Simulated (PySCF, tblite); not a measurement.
# C₃H₈OS: deprotonation, part 2 of 3

tblite 0.8.0 and PySCF 2.14.0. Atoms count from 0. Earlier steps stand in the parts before.

### Step 6. Optimising the geometry with GFN2-xTB

This step treats C₃H₇OS−, `C/C=[S@@](\C)[O-]`.

Job settings and geometry (Å):

```
{"job": {"kind": "relax", "xc": "GFN2-xTB", "basis": "xTB"}, "charge": -1, "multiplicity": 1}
C      1.481200    -0.190300     0.460800
C      0.767300     0.227100    -0.842200
S     -0.824800     1.022800    -0.506900
C     -1.761800    -0.415800     0.037300
O     -0.651400     1.890500     0.716800
H      1.377800     0.642900     1.178100
H      1.010200    -1.071900     0.907100
H      2.539400    -0.394200     0.292700
H      0.616600    -0.616400    -1.527100
H     -1.854500    -1.173500    -0.745000
H     -1.269800    -0.855400     0.935800
H     -2.763600    -0.069700     0.339500
```

Log:

```text
step      E/eV     max force
  0    -473.52652    2.394
  1    -473.70566    1.464
  2    -473.79680    0.662
  3    -473.81946    0.475
  4    -473.83956    0.288
  5    -473.84863    0.293
  6    -473.86082    0.329
  7    -473.87112    0.340
  8    -473.88246    0.334
  9    -473.89284    0.302
 10    -473.90352    0.281
 11    -473.91336    0.269
 12    -473.91967    0.173
 13    -473.92286    0.155
 14    -473.92617    0.149
 15    -473.93076    0.200
 16    -473.93566    0.212
 17    -473.93976    0.152
 18    -473.94285    0.154
 19    -473.94543    0.153
 20    -473.94787    0.143
 21    -473.94983    0.111
 22    -473.95127    0.101
 23    -473.95267    0.112
 24    -473.95403    0.109
 25    -473.95502    0.079
 26    -473.95562    0.054
 27    -473.95602    0.054
 28    -473.95632    0.047
 29    -473.95654    0.039
 30    -473.95672    0.040
 31    -473.95693    0.046
 32    -473.95722    0.050
 33    -473.95759    0.063
 34    -473.95802    0.076
 35    -473.95849    0.080
 36    -473.95904    0.086
 37    -473.95965    0.072
 38    -473.96027    0.073
 39    -473.96087    0.070
 40    -473.96142    0.056
 41    -473.96188    0.057
 42    -473.96222    0.059
 43    -473.96255    0.055
 44    -473.96293    0.058
 45    -473.96328    0.053
 46    -473.96356    0.044
 47    -473.96377    0.044
 48    -473.96391    0.028
 49    -473.96402    0.026
 50    -473.96411    0.028
 51    -473.96417    0.020
 52    -473.96423    0.017
 53    -473.96429    0.023
 54    -473.96435    0.018
 55    -473.96438    0.013
 56    -473.96440    0.011
 57    -473.96442    0.011
 58    -473.96444    0.011
 59    -473.96446    0.011
 60    -473.96447    0.012
 61    -473.96448    0.011
 62    -473.96450    0.011
 63    -473.96451    0.006
```

Step by step: (not every step is listed)

| step | energy from step 0 (eV) | largest force (eV/Å) |
| --- | --- | --- |
| 0 | 0.0000 | 2.3943 |
| 1 | -0.1791 | 1.4643 |
| 2 | -0.2703 | 0.6617 |
| 3 | -0.2929 | 0.4754 |
| 4 | -0.3130 | 0.2885 |
| 5 | -0.3221 | 0.2930 |
| 6 | -0.3343 | 0.3290 |
| 7 | -0.3446 | 0.3402 |
| 8 | -0.3559 | 0.3335 |
| 13 | -0.3963 | 0.1552 |
| 18 | -0.4163 | 0.1540 |
| 23 | -0.4262 | 0.1118 |
| 28 | -0.4298 | 0.0470 |
| 33 | -0.4311 | 0.0629 |
| 38 | -0.4337 | 0.0729 |
| 43 | -0.4360 | 0.0550 |
| 48 | -0.4374 | 0.0278 |
| 53 | -0.4378 | 0.0226 |
| 58 | -0.4379 | 0.0112 |
| 59 | -0.4379 | 0.0107 |
| 60 | -0.4380 | 0.0116 |
| 61 | -0.4380 | 0.0110 |
| 62 | -0.4380 | 0.0110 |
| 63 | -0.4380 | 0.0065 |

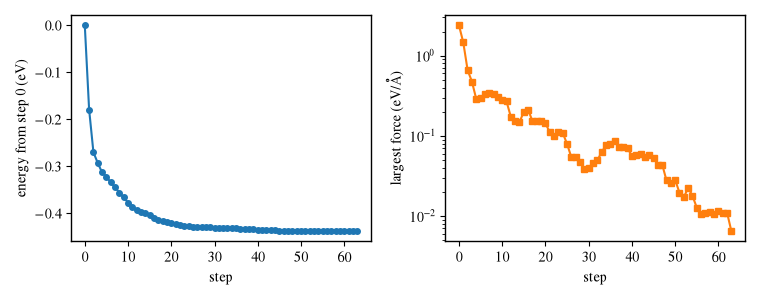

Energy and force, step by step.

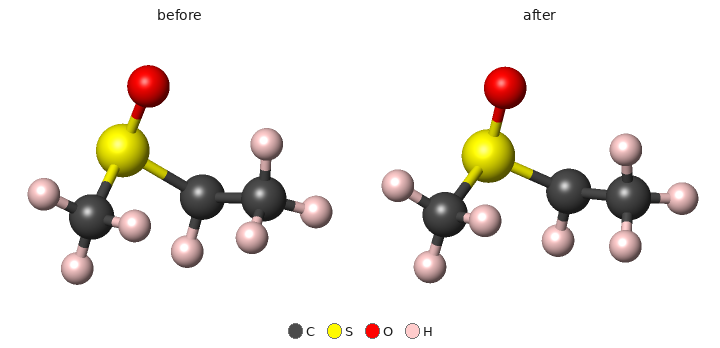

The geometry before (left) and after (right).

Close pairs (by a distance rule), those that changed most:

| bond | before (Å) | after (Å) | change (Å) |
| --- | --- | --- | --- |
| S2–C3 | 1.801 | 1.977 | +0.176 |
| C1–S2 | 1.811 | 1.701 | -0.110 |
| C0–C1 | 1.543 | 1.502 | -0.041 |
| C3–H10 | 1.115 | 1.084 | -0.031 |
| C3–H11 | 1.102 | 1.084 | -0.018 |
| C0–H5 | 1.104 | 1.091 | -0.013 |
| C0–H6 | 1.095 | 1.107 | +0.013 |
| S2–O4 | 1.510 | 1.499 | -0.011 |

The next job starts from the end point, and lists it.

### Step 7. Infrared spectrum with GFN2-xTB

Job settings and geometry (Å):

```
{"job": {"kind": "ir", "xc": "GFN2-xTB", "basis": "xTB"}, "charge": -1, "multiplicity": 1}
C      1.553055    -0.209202     0.445719
C      0.857953     0.280129    -0.792561
S     -0.714086     0.902356    -0.606416
C     -1.949658    -0.446840     0.142612
O     -0.679186     1.869450     0.539010
H      1.293640     0.467339     1.261225
H      1.283325    -1.236533     0.759224
H      2.643887    -0.191049     0.324197
H      0.862546    -0.418469    -1.632568
H     -2.073456    -1.232355    -0.596830
H     -1.518957    -0.836473     1.057503
H     -2.892420     0.047766     0.345727
```

Log:

```text
mode    cm-1     km/mol
  1      91.3      1.08
  2     108.7      7.86
  3     187.1      5.08
  4     193.5      7.08
  5     269.3      1.58
  6     343.5     16.83
  7     444.2     96.59
  8     486.7    181.78
  9     614.1    101.17
 10     733.0     35.48
 11     766.6     16.56
 12     820.9     66.47
 13     998.5     75.15
 14    1036.5     17.66
 15    1045.1    214.37
 16    1107.8     42.27
 17    1183.0      2.47
 18    1288.7      7.07
 19    1392.5     23.12
 20    1474.3      1.24
 21    1481.6      0.23
 22    1509.0      0.83
 23    1531.4     19.05
 24    2728.5    194.16
 25    2886.4    166.12
 26    2897.5    273.77
 27    2990.6     41.78
 28    3016.2     57.16
 29    3042.7     72.90
 30    3051.6     58.36
ZPE 237.583  H(298)-E 259.440  G(298)-E 156.644 kJ/mol  S 344.78 J/(mol K)
```

The strongest bands and the atoms that carry them (share of the mass-weighted mode):

| cm⁻¹ | km/mol | atoms |
| --- | --- | --- |
| 444 | 96.6 | S2 25 %, C1 17 %, C3 16 %, O4 13 % |
| 487 | 181.8 | S2 35 %, C3 31 % |
| 614 | 101.2 | H8 41 %, C1 24 %, S2 14 % |
| 998 | 75.2 | H8 27 %, O4 22 %, H5 16 % |
| 1045 | 214.4 | O4 39 %, S2 30 % |
| 2728 | 194.2 | H6 91 % |
| 2886 | 166.1 | H7 84 % |
| 2898 | 273.8 | H8 85 % |

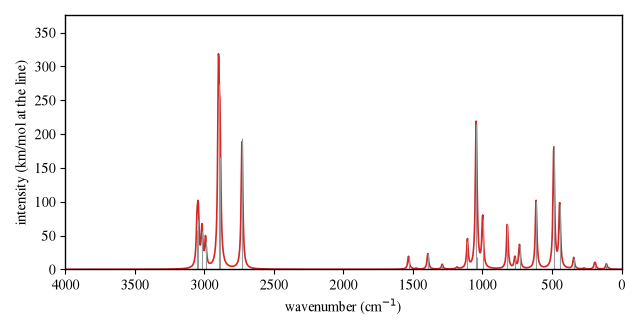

The infrared spectrum from these modes, unscaled. Lines are broadened to a width of 14 cm⁻¹ (Lorentzian).

### Step 8. Relaxing the molecule at PBE0-D3(BJ)/def2-SVP

This step treats C₃H₇OS−, `C/C=[S@@](\C)[O-]`.

Settings changed since step 7:

```diff
@@ -1,2 +1,2 @@
-{"job": {"kind": "ir", "xc": "GFN2-xTB", "basis": "xTB"}, "charge": -1, "multiplicity": 1}
+{"job": {"xc": "PBE0", "basis": "def2-SVP", "d3": "d3bj", "grid": 1, "kind": "geom"}, "charge": -1, "multiplicity": 1}
 C      1.553055    -0.209202     0.445719
```

Log:

```text
step   0  E = -591.23218237  max force = 0.024135
step   1  E = -591.23633668  max force = 0.006765
step   2  E = -591.23675982  max force = 0.002990
step   3  E = -591.23695617  max force = 0.001447
step   4  E = -591.23701222  max force = 0.000716
step   5  E = -591.23701047  max force = 0.000605
step   6  E = -591.23701645  max force = 0.000359
optimisation converged
```

Run time: 66 s. Hardware: 1 thread of Intel Xeon at 2.50GHz, shared host.

Relaxation path:

| step | energy from step 0 (eV) | largest force component (eV/Å) |
| --- | --- | --- |
| 0 | 0.0000 | 1.2411 |
| 1 | -0.1130 | 0.3479 |
| 2 | -0.1246 | 0.1538 |
| 3 | -0.1299 | 0.0744 |
| 4 | -0.1314 | 0.0368 |
| 5 | -0.1314 | 0.0311 |
| 6 | -0.1315 | 0.0185 |

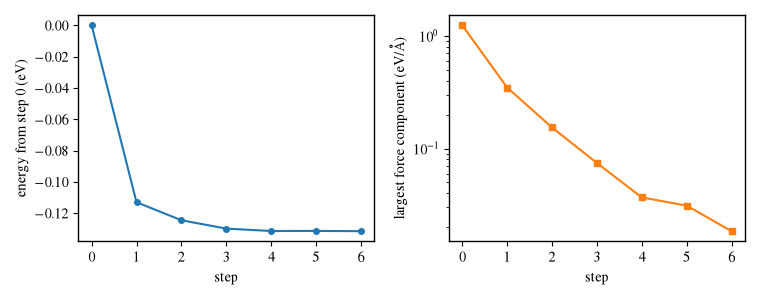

Energy and largest force along the relaxation.

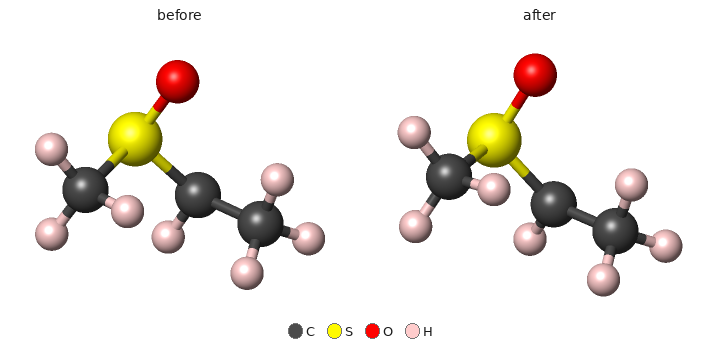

Before and after, at one scale.

Close pairs (by a distance rule), those that changed most:

| bond | before (Å) | after (Å) | change (Å) |
| --- | --- | --- | --- |
| S2–C3 | 1.977 | 1.897 | -0.080 |
| S2–O4 | 1.499 | 1.538 | +0.039 |
| C1–S2 | 1.701 | 1.677 | -0.024 |
| C3–H11 | 1.084 | 1.102 | +0.018 |
| C3–H10 | 1.084 | 1.101 | +0.018 |
| C3–H9 | 1.086 | 1.103 | +0.017 |
| C0–H5 | 1.091 | 1.106 | +0.015 |
| C0–H6 | 1.107 | 1.120 | +0.012 |

The next job starts from the end point, and lists it.

| at the end point | value |
| --- | --- |
| point group (found at 0.08 Å tolerance) | C1 |
| rotational constants (GHz, main isotopes) | 5.679, 3.182, 2.757 |

### Step 9. Single point (C₃H₇OS−, C/C=[S@@](\C)[O-]): PBE0-D3(BJ)/ma-def2-TZVP

Geometry: PBE0-D3(BJ)/def2-SVP.

Job settings and geometry (Å):

```
{"job": {"kind": "sp", "xc": "PBE0", "basis": "ma-def2-TZVP", "d3": "d3bj", "grid": 2}, "charge": -1, "multiplicity": 1}
C      1.478350    -0.408356     0.473564
C      0.821906     0.055379    -0.787129
S     -0.642735     0.869051    -0.724187
C     -1.910882    -0.234475     0.155301
O     -0.618790     1.986746     0.332460
H      1.206118     0.305058     1.273304
H      1.206853    -1.430036     0.843208
H      2.585975    -0.396245     0.411755
H      0.985220    -0.458184    -1.742614
H     -2.097646    -1.156088    -0.421821
H     -1.495925    -0.470214     1.147978
H     -2.842291     0.341340     0.280859
```

Log:

```text
coarse grid: 10312 points
cycle   1  E = -591.4323095248  dE =  5.754e-01  |g| = 9.606e-01  |ddm| = 2.551e+00
cycle   2  E = -586.7799824695  dE =  4.652e+00  |g| = 3.157e+00  |ddm| = 2.738e+02
cycle   3  E = -591.5087570079  dE = -4.729e+00  |g| = 6.872e-01  |ddm| = 2.736e+02
cycle   4  E = -591.6231928138  dE = -1.144e-01  |g| = 2.514e-01  |ddm| = 9.244e-01
cycle   5  E = -591.6365239928  dE = -1.333e-02  |g| = 1.432e-01  |ddm| = 1.183e+00
cycle   6  E = -591.6411062573  dE = -4.582e-03  |g| = 3.827e-02  |ddm| = 3.558e-01
cycle   7  E = -591.6414581407  dE = -3.519e-04  |g| = 7.516e-03  |ddm| = 8.989e-02
cycle   8  E = -591.6414726786  dE = -1.454e-05  |g| = 1.167e-03  |ddm| = 1.613e-02
cycle   9  E = -591.6414729990  dE = -3.204e-07  |g| = 8.244e-04  |ddm| = 5.887e-03
final grid: 94184 points
cycle  10  E = -591.6358782539  dE = -3.106e-05  |g| = 1.192e-02  |ddm| = 6.963e-02
cycle  11  E = -591.6358113373  dE =  6.692e-05  |g| = 2.114e-02  |ddm| = 4.494e-02
cycle  12  E = -591.6359061396  dE = -9.480e-05  |g| = 3.167e-03  |ddm| = 3.441e-02
cycle  13  E = -591.6359080084  dE = -1.869e-06  |g| = 4.262e-04  |ddm| = 4.945e-03
cycle  14  E = -591.6359080552  dE = -4.676e-08  |g| = 1.074e-04  |ddm| = 7.415e-04
cycle  15  E = -591.6359080573  dE = -2.115e-09  |g| = 6.357e-05  |ddm| = 3.355e-04
converged SCF energy = -591.6359080573
```

Run time: 40 s. Hardware: 1 thread of Intel Xeon at 2.50GHz, shared host; peak memory 0.67 GiB.

### Step 10. Single point (C₃H₈OS): PBE0-D3(BJ)/ma-def2-TZVP in benzonitrile

Geometry: PBE0-D3(BJ)/def2-SVP.

Job settings and geometry (Å):

```
{"job": {"kind": "sp", "xc": "PBE0", "basis": "ma-def2-TZVP", "d3": "d3bj", "grid": 2, "solvent": "benzonitrile"}, "charge": 0, "multiplicity": 1}
C      1.464996    -0.184215     0.466109
C      0.778027     0.218460    -0.819221
S     -0.842276     1.030374    -0.510085
C     -1.759266    -0.430375     0.057855
O     -0.648205     1.894323     0.705468
H      1.388811     0.644593     1.186862
H      1.009810    -1.077710     0.918063
H      2.527905    -0.403221     0.287693
H      1.348800     0.997932    -1.347915
H      0.607605    -0.609526    -1.525848
H     -1.845131    -1.170782    -0.750269
H     -1.262903    -0.851416     0.942656
H     -2.755127    -0.063014     0.339613
```

Log:

```text
final grid: 99560 points
cycle   1  E = -592.2698328008  dE = -1.536e-03  |g| = 7.173e-02  |ddm| = 3.331e-01
cycle   2  E = -592.2670754650  dE =  2.757e-03  |g| = 1.436e-01  |ddm| = 1.449e-01
cycle   3  E = -592.2709116954  dE = -3.836e-03  |g| = 4.710e-03  |ddm| = 9.230e-02
cycle   4  E = -592.2709171682  dE = -5.473e-06  |g| = 1.968e-03  |ddm| = 6.945e-03
cycle   5  E = -592.2709179928  dE = -8.246e-07  |g| = 6.334e-04  |ddm| = 2.478e-03
cycle   6  E = -592.2709180860  dE = -9.312e-08  |g| = 1.676e-04  |ddm| = 8.749e-04
cycle   7  E = -592.2709180925  dE = -6.584e-09  |g| = 3.966e-05  |ddm| = 1.506e-04
converged SCF energy = -592.2709180925
```

It took 26 s on 1 thread of Intel Xeon at 2.50GHz, shared host; peak memory 0.77 GiB.

### Step 11. Single point (C₃H₇OS−, C/C=[S@@](\C)[O-]): PBE0-D3(BJ)/ma-def2-TZVP in benzonitrile

Geometry: PBE0-D3(BJ)/def2-SVP.

Job settings and geometry (Å):

```
{"job": {"kind": "sp", "xc": "PBE0", "basis": "ma-def2-TZVP", "d3": "d3bj", "grid": 2, "solvent": "benzonitrile"}, "charge": -1, "multiplicity": 1}
C      1.478350    -0.408356     0.473564
C      0.821906     0.055379    -0.787129
S     -0.642735     0.869051    -0.724187
C     -1.910882    -0.234475     0.155301
O     -0.618790     1.986746     0.332460
H      1.206118     0.305058     1.273304
H      1.206853    -1.430036     0.843208
H      2.585975    -0.396245     0.411755
H      0.985220    -0.458184    -1.742614
H     -2.097646    -1.156088    -0.421821
H     -1.495925    -0.470214     1.147978
H     -2.842291     0.341340     0.280859
```

Log:

```text
final grid: 94184 points
cycle   1  E = -591.7264400223  dE = -3.883e-03  |g| = 6.793e-02  |ddm| = 1.443e+00
cycle   2  E = -591.7249970257  dE =  1.443e-03  |g| = 1.157e-01  |ddm| = 2.373e-01
cycle   3  E = -591.7275956724  dE = -2.599e-03  |g| = 1.338e-02  |ddm| = 1.210e-01
cycle   4  E = -591.7276351439  dE = -3.947e-05  |g| = 4.587e-03  |ddm| = 3.156e-02
cycle   5  E = -591.7276402513  dE = -5.107e-06  |g| = 1.745e-03  |ddm| = 1.983e-02
cycle   6  E = -591.7276410782  dE = -8.268e-07  |g| = 7.102e-04  |ddm| = 9.130e-03
cycle   7  E = -591.7276412272  dE = -1.491e-07  |g| = 1.050e-04  |ddm| = 3.686e-03
cycle   8  E = -591.7276412321  dE = -4.886e-09  |g| = 3.036e-05  |ddm| = 1.188e-03
converged SCF energy = -591.7276412321
```

Run time: 26 s. Hardware: 1 thread of Intel Xeon at 2.50GHz, shared host; peak memory 0.73 GiB.

[end of part 2 of 3]
